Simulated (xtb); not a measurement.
**Run report: C2H6CuP, energy and gradient calculation**

C2H6CuP (Cu(PH3)(vinyl)), SMILES C=[CH][Cu]<-[PH3], computed with GFN1-xTB (xtb 6.7.1).

The geometry comes from this level: GFN2-xTB.

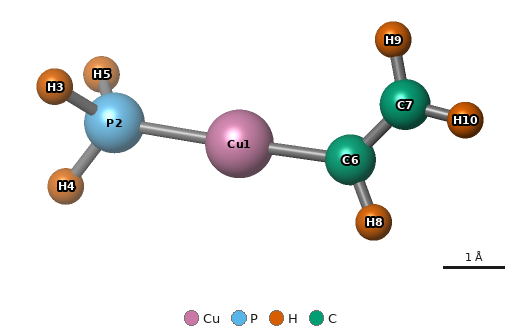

Figure 1. The structure (ball-and-stick view, seen at a tilt; atoms are numbered from 1 in the order of the input). Sticks mark near contacts.

Input (struc.xyz)
```
10
Cu(PH3)(vinyl)
Cu    -0.083900    -0.325360     0.249440
P     -0.090550    -0.332700     2.475550
H      1.064730    -0.106040     3.200260
H     -0.477030    -1.446010     3.200320
H     -0.866120     0.560390     3.191050
C     -0.072740    -0.276020    -1.717730
C      0.201210     0.739130    -2.535880
H     -0.320010    -1.193990    -2.272850
H      0.467020     1.723760    -2.172030
H      0.177390     0.656840    -3.618150
```

Command:
```bash
xtb struc.xyz --gfn 1 --json --grad | tee run.log
```

What the program printed
```
* xtb version 6.7.1
   ID    Z sym.   atoms
    1   29 Cu     1
    2   15 P      2
    3    1 H      3-5, 8-10
    4    6 C      6, 7

           -------------------------------------------------
          |                Calculation Setup                |
           -------------------------------------------------

          program call               : xtb struc.xyz --gfn 1 --json --grad
          coordinate file            : struc.xyz
          omp threads                :                     1

           -------------------------------------------------
          |                 G F N 1 - x T B                 |
           -------------------------------------------------

      * Hamiltonian:
        H0-scaling (s, p, d)           1.850000    2.250000    2.000000
        zeta-weighting                 0.000000
      * Dispersion:
        s8                             2.400000
        a1                             0.630000
        a2                             5.000000
        s9                             0.000000
      * Repulsion:
        kExp                           1.500000
        rExp                           1.000000
      * Coulomb:
        alpha                          2.000000
        third order                    atomic
        anisotropic                    false
      * Halogen bond correction:
        rad-scale                      1.300000
        damping                        0.440000

          ...................................................
          :                      SETUP                      :
          :.................................................:
          :  # basis functions                  40          :
          :  # atomic orbitals                  38          :
          :  # shells                           22          :
          :  # electrons                        30          :
          :  # halogen bonds                     0          :
          :  max. iterations                   250          :
          :  Hamiltonian                  GFN1-xTB          :
          :  restarted?                      false          :
          :  GBSA solvation                  false          :
          :  PC potential                    false          :
          :  electronic temp.          300.0000000     K    :
          :  accuracy                    1.0000000          :
          :  -> integral cutoff          0.2500000E+02      :
          :  -> integral neglect         0.1000000E-07      :
          :  -> SCF convergence          0.1000000E-05 Eh   :
          :  -> wf. convergence          0.2000000E-04 e    :
          :  Broyden damping             0.4000000          :
          :  net charge                          0          :
          :  unpaired electrons                  0          :
          ...................................................

 iter      E             dE          RMSdq      gap      omega  full diag
   1    -14.5762318 -0.145762E+02  0.849E+00    4.25       0.0  T
   2    -14.6504153 -0.741835E-01  0.519E+00    2.57       1.0  T
   3    -14.6186389  0.317764E-01  0.250E+00    3.90       1.0  T
   4    -14.6753857 -0.567468E-01  0.232E-01    3.13       1.0  T
   5    -14.6756644 -0.278688E-03  0.312E-02    3.08       1.0  T
   6    -14.6756657 -0.137307E-05  0.200E-02    3.11       1.6  T
   7    -14.6756687 -0.298830E-05  0.624E-03    3.10       5.1  T
   8    -14.6756693 -0.531097E-06  0.241E-03    3.11      13.1  T
   9    -14.6756693 -0.630156E-07  0.199E-04    3.11     158.9  T
  10    -14.6756693  0.673435E-10  0.110E-04    3.11     288.6  T

   *** convergence criteria satisfied after 10 iterations ***

         #    Occupation            Energy/Eh            Energy/eV
      -------------------------------------------------------------
         1        2.0000           -0.8136285             -22.1400
       ...           ...                  ...                  ...
         9        2.0000           -0.4170586             -11.3487
        10        2.0000           -0.4160077             -11.3201
        11        2.0000           -0.4120307             -11.2119
        12        2.0000           -0.4120291             -11.2119
        13        2.0000           -0.4113269             -11.1928
        14        2.0000           -0.3965982             -10.7920
        15        2.0000           -0.3733373             -10.1590 (HOMO)
        16                         -0.2592010              -7.0532 (LUMO)
        17                         -0.2552834              -6.9466
        18                         -0.2023451              -5.5061
        19                         -0.1497083              -4.0738
        20                         -0.1465470              -3.9877
       ...                                ...                  ...
        38                          1.3104279              35.6586
      -------------------------------------------------------------
                  HL-Gap            0.1141363 Eh            3.1058 eV
             Fermi-level           -0.3162692 Eh           -8.6061 eV

 SCC (total)                   0 d,  0 h,  0 min,  0.013 sec
 SCC setup                      ...        0 min,  0.000 sec (  1.001%)
 Dispersion                     ...        0 min,  0.000 sec (  0.370%)
 classical contributions        ...        0 min,  0.000 sec (  0.187%)
 integral evaluation            ...        0 min,  0.003 sec ( 25.367%)
 iterations                     ...        0 min,  0.004 sec ( 29.323%)
 molecular gradient             ...        0 min,  0.006 sec ( 42.117%)
 printout                       ...        0 min,  0.000 sec (  1.502%)

         :::::::::::::::::::::::::::::::::::::::::::::::::::::
         ::                     SUMMARY                     ::
         :::::::::::::::::::::::::::::::::::::::::::::::::::::
         :: total energy             -14.541744825857 Eh    ::
         :: gradient norm              0.014748324175 Eh/a0 ::
         :: HOMO-LUMO gap              3.105807584951 eV    ::
         ::.................................................::
         :: SCC energy               -14.675669314066 Eh    ::
         :: -> electrostatic           0.013874756952 Eh    ::
         :: repulsion energy           0.136985765905 Eh    ::
         :: dispersion energy         -0.003061277696 Eh    ::
         :: halogen bond corr.         0.000000000000 Eh    ::
         :: add. restraining           0.000000000000 Eh    ::
         :: total charge              -0.000000000000 e     ::
         :::::::::::::::::::::::::::::::::::::::::::::::::::::

           -------------------------------------------------
          |                Property Printout                |
           -------------------------------------------------

    * Orbital Energies and Occupations

         #    Occupation            Energy/Eh            Energy/eV
      -------------------------------------------------------------
         1        2.0000           -0.8136285             -22.1400
       ...           ...                  ...                  ...
         3        2.0000           -0.5580442             -15.1852
         4        2.0000           -0.5579685             -15.1831
         5        2.0000           -0.5407998             -14.7159
         6        2.0000           -0.5206044             -14.1664
         7        2.0000           -0.5023910             -13.6708
         8        2.0000           -0.4571521             -12.4397
         9        2.0000           -0.4170586             -11.3487
        10        2.0000           -0.4160077             -11.3201
        11        2.0000           -0.4120307             -11.2119
        12        2.0000           -0.4120291             -11.2119
        13        2.0000           -0.4113269             -11.1928
        14        2.0000           -0.3965982             -10.7920
        15        2.0000           -0.3733373             -10.1590 (HOMO)
        16                         -0.2592010              -7.0532 (LUMO)
        17                         -0.2552834              -6.9466
        18                         -0.2023451              -5.5061
        19                         -0.1497083              -4.0738
        20                         -0.1465470              -3.9877
        21                         -0.1375247              -3.7422
        22                         -0.1294398              -3.5222
        23                         -0.1144535              -3.1144
        24                         -0.1133799              -3.0852
        25                         -0.0754484              -2.0531
        26                         -0.0558828              -1.5206
       ...                                ...                  ...
        38                          1.3104279              35.6586
      -------------------------------------------------------------
                  HL-Gap            0.1141363 Eh            3.1058 eV
             Fermi-level           -0.3162692 Eh           -8.6061 eV

  Mulliken/CM5 charges         n(s)   n(p)   n(d)
     1Cu   -0.02735  0.11332   0.684  0.488  9.855
     2P     0.02772 -0.32599   1.730  3.130  0.113
     3H     0.07710  0.16412   0.923  0.000  0.000
     4H     0.07653  0.16333   0.923  0.000  0.000
     5H     0.07724  0.16427   0.923  0.000  0.000
     6C    -0.19819 -0.29682   1.108  3.090  0.000
     7C    -0.04718 -0.15242   1.042  3.005  0.000
     8H     0.01178  0.06343   0.988  0.000  0.000
     9H    -0.00145  0.05101   1.001  0.000  0.000
    10H     0.00381  0.05575   0.996  0.000  0.000

Wiberg/Mayer (AO) data.
largest (>0.10) Wiberg bond orders for each atom

 ---------------------------------------------------------------------------
     #   Z sym  total        # sym  WBO       # sym  WBO       # sym  WBO
 ---------------------------------------------------------------------------
     1  29 Cu   1.781 --     6 C    0.950     2 P    0.587
     2  15 P    3.430 --     5 H    0.941     4 H    0.941     3 H    0.941
                             1 Cu   0.587
     3   1 H    0.992 --     2 P    0.941
     4   1 H    0.993 --     2 P    0.941
     5   1 H    0.993 --     2 P    0.941
     6   6 C    3.898 --     7 C    1.952     8 H    0.960     1 Cu   0.950
     7   6 C    3.996 --     6 C    1.952     9 H    0.979    10 H    0.974
     8   1 H    1.019 --     6 C    0.960
     9   1 H    1.015 --     7 C    0.979
    10   1 H    1.009 --     7 C    0.974
 ---------------------------------------------------------------------------

Topologies differ in total number of bonds
Writing topology from bond orders to xtbtopo.mol

 dipole moment from electron density (au)
     X       Y       Z
  -0.0470  -0.1665   2.7420  total (Debye):    6.983

           -------------------------------------------------
          | TOTAL ENERGY              -14.541744825857 Eh   |
          | GRADIENT NORM               0.014748324175 Eh/α |
          | HOMO-LUMO GAP               3.105807584951 eV   |
           -------------------------------------------------

------------------------------------------------------------------------
------------------------------------------------------------------------
 total:
 *  cpu-time:     0 d,  0 h,  0 min,  0.023 sec
 * ratio c/w:     1.000 speedup
 SCF:
 *  cpu-time:     0 d,  0 h,  0 min,  0.013 sec
 * ratio c/w:     1.000 speedup
```

Standard error
```
normal termination of xtb
```

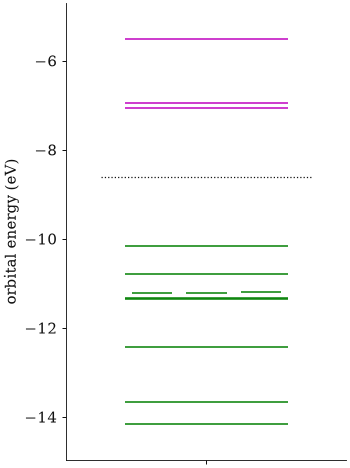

Figure 2. Orbital energies near the frontier; the dotted line parts filled from empty levels, and levels within 0.02 eV of each other stand side by side. Highest filled −10.16 eV, lowest empty −7.05 eV, 3.11 eV apart.

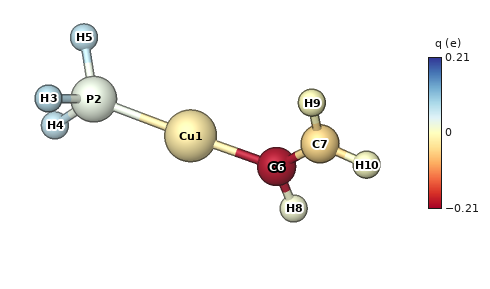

Figure 3. Mulliken charges, as the colour of each atom (ball-and-stick view, seen at a tilt; atoms are numbered from 1 in the order of the input). By element: Cu −0.03, P +0.03, H 0.00 to +0.08 and C −0.20 to −0.05 e.

Key numbers

| quantity | value |
| --- | --- |
| outcome | converged |
| electrons treated | 30 |
| total energy | −14.541745 hartree |
| dispersion energy | −0.003061 hartree |
| basis functions | 40 |
| largest force | 0.505 eV/Å |
| HOMO | −10.16 eV |
| LUMO | −7.05 eV |
| dipole moment | 6.98 D |
| hardware | 1 thread of Intel Xeon (Emerald Rapids), 192 GiB of memory available, shared host |
| peak memory | 0.071 GiB |
